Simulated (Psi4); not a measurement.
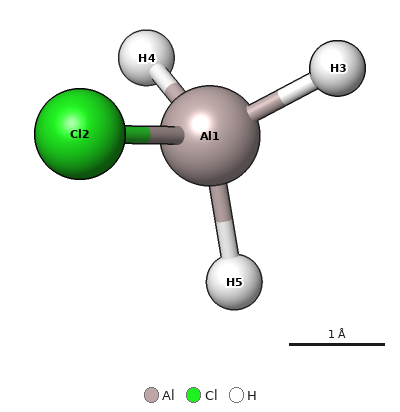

The input geometry (ball-and-stick view, seen at a tilt; atoms are numbered from 1 in the order of the input). Sticks mark near contacts. Bond lengths as drawn: Al–Cl 2.10 Å and Al–H 1.61 Å.

# Single-point calculation of AlH₃Cl (charge −1)

The run: single-point calculation of AlH₃Cl, charge −1, SMILES [H][Al-]([H])([H])[Cl]. Method and program: MP3/cc-pCVDZ, RHF, sfX2C (Psi4 1.11).

The geometry comes from this level: GFN2-xTB.

### The program's output
```
Psi4 1.11 release

Relativistic analytic gradients are not implemented yet, re-routing to finite differences.
    For method 'MP3', SCF Algorithm Type (re)set to DISK_DF.

   => Loading Basis Set <=

    Name: CC-PCVDZ
    Role: ORBITAL
    Keyword: BASIS

         ---------------------------------------------------------
                                   SCF
                              RHF Reference
                        1 Threads,   1525 MiB Core
         ---------------------------------------------------------

  ==> Geometry <==

    Molecular point group: c1
    Full point group: C1

    Geometry (in Angstrom), charge = -1, multiplicity = 1:

       Center              X                  Y                   Z               Mass
    ------------   -----------------  -----------------  -----------------  -----------------
         AL          -0.008709818878     0.009848644820    -1.105972421269    26.981538530000
         CL           0.007590181122    -0.008931355180     0.990047578731    34.968852682000
         H            1.525840181122     0.021108644820    -1.588752421269     1.007825032230
         H           -0.781649818878     1.343818644820    -1.562202421269     1.007825032230
         H           -0.774369818878    -1.318701355180    -1.591922421269     1.007825032230

  Running in c1 symmetry.

  Rotational constants: A =      2.36134  B =      0.21499  C =      0.21496 [cm^-1]
  Rotational constants: A =  70791.23687  B =   6445.18921  C =   6444.43692 [MHz]
  Nuclear repulsion =   78.229455153542773

  Charge       = -1
  Multiplicity = 1
  Electrons    = 34
  Nalpha       = 17
  Nbeta        = 17

  ==> Algorithm <==

  SCF Algorithm Type is DISK_DF.
  DIIS enabled.
  MOM disabled.
  Fractional occupation disabled.
  Guess Type is SAD.
  Energy threshold   = 1.00e-08
  Density threshold  = 1.00e-08
  Integral threshold = 1.00e-12

  ==> Primary Basis <==

  Basis Set: CC-PCVDZ
    Blend: CC-PCVDZ
    Number of shells: 31
    Number of basis functions: 69
    Number of Cartesian functions: 73
    Spherical Harmonics?: true
    Max angular momentum: 2

   => Loading Basis Set <=

    Name: (CC-PCVDZ AUX)
    Role: JKFIT
    Keyword: DF_BASIS_SCF

   => Loading Basis Set <=

    Name: (CC-PCVDZ AUX)
    Role: DECON
    Keyword: BASIS_RELATIVISTIC

  ==> Integral Setup <==

  ==> DiskDFJK: Density-Fitted J/K Matrices <==

    J tasked:                  Yes
    K tasked:                  Yes
    wK tasked:                  No
    Integrals threads:           1
    Memory [MiB]:             1144
    Algorithm:                Core
    Integral Cache:           SAVE
    Schwarz Cutoff:          1E-12
    Fitting Condition:       1E-10

   => Auxiliary Basis Set <=

  Basis Set: (CC-PCVDZ AUX)
    Blend: DEF2-UNIVERSAL-JKFIT
    Number of shells: 94
    Number of basis functions: 310
    Number of Cartesian functions: 370
    Spherical Harmonics?: true
    Max angular momentum: 4

 OEINTS: Using relativistic (X2C) overlap, kinetic, and potential integrals.
         ------------------------------------------------------------
         Spin-Free X2C Integrals at the One-Electron Level (SFX2C-1e)
         ------------------------------------------------------------

  ==> X2C Options <==

    Computational Basis: CC-PCVDZ
    X2C Basis: (CC-PCVDZ AUX)
    The X2C Hamiltonian will be computed in the X2C Basis

    Comparing only 69 out of 121 elements of H_Dirac

    The 1-norm of |H_X2C - H_Dirac| is: 26.134097032956

    WARNING: The X2C and Dirac Hamiltonians have substatially different eigenvalues!
             This is probably caused by the recontraction of the basis set.

  Minimum eigenvalue in the overlap matrix is 1.8780019191E-02.
  Reciprocal condition number of the overlap matrix is 5.0793647175E-03.
    Using symmetric orthogonalization.

  ==> Pre-Iterations <==

  SCF Guess: Superposition of Atomic Densities via on-the-fly atomic UHF (no occupation information).

   -------------------------
    Irrep   Nso     Nmo
   -------------------------
     A         69      69
   -------------------------
    Total      69      69
   -------------------------

  ==> Iterations <==

                           Total Energy        Delta E     RMS |[F,P]|

   @DF-RHF iter SAD:  -704.21173285311647   -7.04212e+02   0.00000e+00
   @DF-RHF iter   1:  -704.87649478200353   -6.64762e-01   4.09028e-03 DIIS/ADIIS
   @DF-RHF iter   2:  -704.90269140065107   -2.61966e-02   1.41211e-03 DIIS/ADIIS
   @DF-RHF iter   3:  -704.90490494056894   -2.21354e-03   1.52260e-04 DIIS/ADIIS
   @DF-RHF iter   4:  -704.90506140599507   -1.56465e-04   3.58515e-05 DIIS
   @DF-RHF iter   5:  -704.90507132995776   -9.92396e-06   7.90659e-06 DIIS
   @DF-RHF iter   6:  -704.90507162890958   -2.98952e-07   1.86616e-06 DIIS
   @DF-RHF iter   7:  -704.90507164729718   -1.83876e-08   2.95555e-07 DIIS
   @DF-RHF iter   8:  -704.90507164782196   -5.24778e-10   6.43619e-08 DIIS
   @DF-RHF iter   9:  -704.90507164784015   -1.81899e-11   1.49724e-08 DIIS
   @DF-RHF iter  10:  -704.90507164784185   -1.70530e-12   3.10881e-09 DIIS
  Energy and wave function converged.

  ==> Post-Iterations <==

    Orbital Energies [Eh]
    ---------------------

    Doubly Occupied:

       1A   -104.914160     2A    -58.361255     3A    -10.385260
       4A     -7.787552     5A     -7.785783     6A     -7.785782
       7A     -4.682717     8A     -2.978590     9A     -2.976336
      10A     -2.976332    11A     -0.872154    12A     -0.384472
      13A     -0.272361    14A     -0.272338    15A     -0.270007
      16A     -0.195876    17A     -0.195488

    Virtual:

      18A      0.304570    19A      0.343276    20A      0.343739
      21A      0.443859    22A      0.476478    23A      0.550815
      24A      0.550852    25A      0.599820    26A      0.627023
      27A      0.627232    28A      0.708391    29A      0.710810
      30A      0.710993    31A      0.978641    32A      1.015040
      33A      1.015490    34A      1.149835    35A      1.150225
      36A      1.202703    37A      1.252183    38A      1.279558
      39A      1.280249    40A      1.283336    41A      1.284873
      42A      1.662158    43A      1.725827    44A      1.885333
      45A      1.886792    46A      1.958236    47A      2.101594
      48A      2.101834    49A      2.253199    50A      2.331253
      51A      2.331500    52A      5.751182    53A      5.751351
      54A      5.823439    55A      8.979147    56A      9.193494
      57A      9.193506    58A      9.201287    59A      9.202110
      60A      9.202126    61A     12.547556    62A     12.547717
      63A     12.593156    64A     16.280989    65A     16.280991
      66A     16.288502    67A     16.288511    68A     16.314273
      69A     19.346024

    Final Occupation by Irrep:
              A
    DOCC [    17 ]
    NA   [    17 ]
    NB   [    17 ]

  @DF-RHF Final Energy:  -704.90507164784185

   => Energetics <=

    Nuclear Repulsion Energy =             78.2294551535427729
    One-Electron Energy =               -1140.0761296802672859
    Two-Electron Energy =                 356.9416028788826338
    Total Energy =                       -704.9050716478418508

Computation Completed

Properties will be evaluated at   0.000000,   0.000000,   0.000000 [a0]

Properties computed using the SCF density matrix

 Multipole Moments:

 ------------------------------------------------------------------------------------
     Multipole            Electronic (a.u.)      Nuclear  (a.u.)        Total (a.u.)
 ------------------------------------------------------------------------------------

 L = 1.  Multiply by 2.5417464519 to convert [e a0] to [Debye]
 Dipole X            :          0.0303399           -0.0271630            0.0031769
 Dipole Y            :         -0.0558842            0.0423776           -0.0135066
 Dipole Z            :          5.5025010           -4.3269246            1.1755764
 Magnitude           :                                                    1.1756583

 ------------------------------------------------------------------------------------

	total time  =          1 seconds =       0.02 minutes
  Constructing Basis Sets for DFOCC...

   => Loading Basis Set <=

    Name: (CC-PCVDZ AUX)
    Role: JKFIT
    Keyword: DF_BASIS_SCF

   => Loading Basis Set <=

    Name: (CC-PCVDZ AUX)
    Role: RIFIT
    Keyword: DF_BASIS_CC

  Module DFOCC Options:
  ----------------------------------------------------------------------------
  ACTIVE                        => (empty)
  BASIS_RELATIVISTIC            => (empty)
  BENCH                         => (empty)
  CC_DIIS_MAX_VECS              => (empty)
  CC_DIIS_MIN_VECS              => (empty)
  CC_LAMBDA                     => (empty)
  CC_MAXITER                    => (empty)
  CC_TYPE                       => (empty)
  CHOLESKY                      => FALSE           !
  CHOLESKY_TOLERANCE            => (empty)
  CI_TYPE                       => (empty)
  COMPUT_S2                     => (empty)
  CUBEPROP_BASIS_FUNCTIONS      => (empty)
  CUBEPROP_FILEPATH             => (empty)
  CUBEPROP_ISOCONTOUR_THRESHOLD => (empty)
  CUBEPROP_ORBITALS             => (empty)
  CUBEPROP_TASKS                => (empty)
  CUBIC_BASIS_TOLERANCE         => (empty)
  CUBIC_BLOCK_MAX_POINTS        => (empty)
  CUBIC_GRID_OVERAGE            => (empty)
  CUBIC_GRID_SPACING            => (empty)
  CUTOFF                        => (empty)
  DDX                           => (empty)
  DEBUG                         => (empty)
  DERTYPE                       => (empty)
  DF_BASIS_CC                   => (empty)
  DIE_IF_NOT_CONVERGED          => (empty)
  DKH_ORDER                     => (empty)
  DOCC                          => (empty)
  DO_DIIS                       => (empty)
  DO_LEVEL_SHIFT                => (empty)
  DO_SCS                        => FALSE           !
  DO_SOS                        => FALSE           !
  E3_SCALE                      => (empty)
  EKT_IP                        => (empty)
  EXTERNAL_POTENTIAL_SYMMETRY   => (empty)
  E_CONVERGENCE                 => 1e-06           !
  FREEZE_CORE                   => TRUE            !
  FREEZE_CORE_POLICY            => (empty)
  FROZEN_DOCC                   => (empty)
  FROZEN_UOCC                   => (empty)
  HESS_TYPE                     => (empty)
  INTEGRAL_CUTOFF               => (empty)
  INTEGRAL_PACKAGE              => (empty)
  LEVEL_SHIFT                   => (empty)
  LINEQ_SOLVER                  => (empty)
  LITERAL_CFOUR                 => (empty)
  LS_THC_BASIS_TOLERANCE        => (empty)
  LS_THC_DF                     => (empty)
  LS_THC_PRUNING_SCHEME         => (empty)
  LS_THC_RADIAL_POINTS          => (empty)
  LS_THC_SPHERICAL_POINTS       => (empty)
  LS_THC_S_EPSILON              => (empty)
  LS_THC_WEIGHTS_TOLERANCE      => (empty)
  MAT_NUM_COLUMN_PRINT          => (empty)
  MAX_MOGRAD_CONVERGENCE        => (empty)
  MAX_RADIAL_MOMENT             => (empty)
  MBIS_D_CONVERGENCE            => (empty)
  MBIS_MAXITER                  => (empty)
  MBIS_PRUNING_SCHEME           => (empty)
  MBIS_RADIAL_POINTS            => (empty)
  MBIS_SPHERICAL_POINTS         => (empty)
  MOLDEN_WITH_VIRTUAL           => (empty)
  MOLDEN_WRITE                  => (empty)
  MO_DIIS_NUM_VECS              => (empty)
  MO_MAXITER                    => (empty)
  MO_STEP_MAX                   => (empty)
  MP2_AMP_TYPE                  => (empty)
  MP2_OS_SCALE                  => (empty)
  MP2_SOS_SCALE                 => (empty)
  MP2_SOS_SCALE2                => (empty)
  MP2_SS_SCALE                  => (empty)
  MP2_TYPE                      => (empty)
  MP_TYPE                       => DF              !
  NAT_ORBS                      => FALSE           !
  NUM_FROZEN_DOCC               => (empty)
  NUM_FROZEN_UOCC               => 2               !
  NUM_GPUS                      => (empty)
  OCC_ORBS_PRINT                => (empty)
  OEPROP                        => (empty)
  OO_SCALE                      => (empty)
  OPT_METHOD                    => (empty)
  ORBITAL_OPTIMIZER_PACKAGE     => (empty)
  ORB_OPT                       => FALSE           !
  ORB_RESP_SOLVER               => (empty)
  ORTH_TYPE                     => (empty)
  PARENT_SYMMETRY               => (empty)
  PCG_BETA_TYPE                 => (empty)
  PCG_CONVERGENCE               => (empty)
  PCG_MAXITER                   => (empty)
  PCM                           => (empty)
  PE                            => (empty)
  PPL_TYPE                      => (empty)
  PRINT                         => (empty)
  PRINT_NOONS                   => (empty)
  PROPERTIES                    => (empty)
  PROPERTIES_ORIGIN             => (empty)
  PUREAM                        => (empty)
  QCHF                          => (empty)
  QC_MODULE                     => (empty)
  RAS1                          => (empty)
  RAS2                          => (empty)
  RAS3                          => (empty)
  RAS4                          => (empty)
  READ_SCF_3INDEX               => (empty)
  REGULARIZATION                => (empty)
  REG_PARAM                     => (empty)
  RELATIVISTIC                  => X2C             !
  REMP_A                        => (empty)
  RESTRICTED_DOCC               => (empty)
  RESTRICTED_UOCC               => (empty)
  RMS_MOGRAD_CONVERGENCE        => (empty)
  R_CONVERGENCE                 => (empty)
  SCF_TYPE                      => DISK_DF         !
  SCREENING                     => (empty)
  SCS_TYPE                      => (empty)
  SOCC                          => (empty)
  SOS_TYPE                      => (empty)
  TRIPLES_IABC_TYPE             => (empty)
  WFN                           => (empty)
  WFN_TYPE                      => DF-OMP3         !
  WRITER_FILE_LABEL             => (empty)
  ZORA_BASIS_TOLERANCE          => (empty)
  ZORA_NR_DEBUG                 => (empty)
  ZORA_PRUNING_SCHEME           => (empty)
  ZORA_RADIAL_POINTS            => (empty)
  ZORA_SPHERICAL_POINTS         => (empty)

	For this residual convergence, default PCG convergence is:     1.00e-07
	For this energy convergence, default residual convergence is:     3.16e-07

 ==============================================================================
 ==============================================================================
 ==============================================================================

                     DF-MP3

 ==============================================================================
 ==============================================================================
 ==============================================================================

	MO spaces...

	 FC   OCC   VIR   FV
	----------------------
	 10    7    50    2

	Number of basis functions in the DF-CC basis: 502

	Total memory requirement for DF+CC int:     15.15 MB

	Computing DF-MP2 energy ...
	=======================================================================
	Nuclear Repulsion Energy (a.u.)    :    78.22945515354277
	DF-HF Energy (a.u.)                :  -704.90507164784185
	REF Energy (a.u.)                  :  -704.90507164784185
	DF-MP2 Correlation Energy (a.u.)   :    -0.22863626645391
	DF-MP2 Total Energy (a.u.)         :  -705.13370791429577
	=======================================================================

	=======================================================================
	================ MP3 FINAL RESULTS ====================================
	=======================================================================
	Nuclear Repulsion Energy (a.u.)    :    78.22945515354277
	SCF Energy (a.u.)                  :  -704.90507164784185
	REF Energy (a.u.)                  :  -704.90507164784185
	3rd Order Energy (a.u.)            :    -0.02987085290488
	DF-MP2.5 Correlation Energy (a.u.) :    -0.24357169290636
	DF-MP2.5 Total Energy (a.u.)       :  -705.14864334074821
	DF-MP3 Correlation Energy (a.u.)   :    -0.25850711935878
	DF-MP3 Total Energy (a.u.)         :  -705.16357876720065
	=======================================================================

	total time  =          1 seconds =       0.02 minutes

    Psi4 run time: 0:00:01.25
```

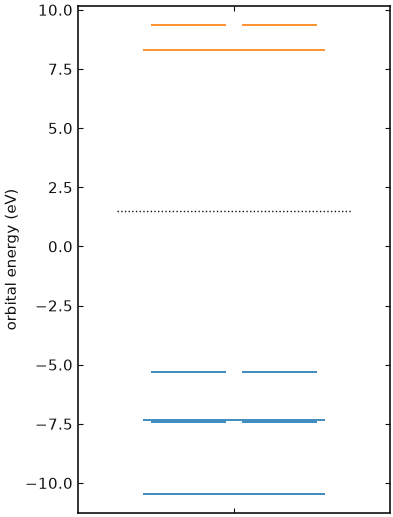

Orbital energies near the frontier (SCF reference); the dotted line parts filled from empty levels, and levels within 0.02 eV of each other stand side by side. Highest filled −5.32 eV, lowest empty 8.29 eV, 13.61 eV apart.

This output came from the following input.

### Input (alclh3.inp)
```
memory 1600 MB

molecule {
  -1 1
  Al    -0.002450     0.000420    -0.134210
  Cl     0.013850    -0.018360     1.961810
  H      1.532100     0.011680    -0.616990
  H     -0.775390     1.334390    -0.590440
  H     -0.768110    -1.328130    -0.620160
  symmetry c1
}

set basis cc-pCVDZ
set reference rhf
set scf_type df
set freeze_core true
set mp_type df
set num_frozen_uocc 2
set relativistic x2c

E, wfn = energy("mp3", return_wfn=True)
```

Command:
```bash
psi4 -n 1 alclh3.inp alclh3.out
```

### Key numbers

```csv
quantity,value
outcome,converged
total energy,−705.163579 hartree
SCF energy,−704.905072 hartree
MP2 energy,−705.133708 hartree
correlation energy,−0.258507 hartree
basis functions,69
HOMO of the SCF reference,−5.32 eV
LUMO of the SCF reference,8.29 eV
hardware,"1 thread of INTEL XEON PLATINUM @ 2.30GHz (Emerald Rapids), 24 GiB of memory available, shared host"
wall time,2 s
peak memory,0.28 GiB
```

### Notes

Settings chosen away from the usual ones: num_frozen_uocc set to 2.
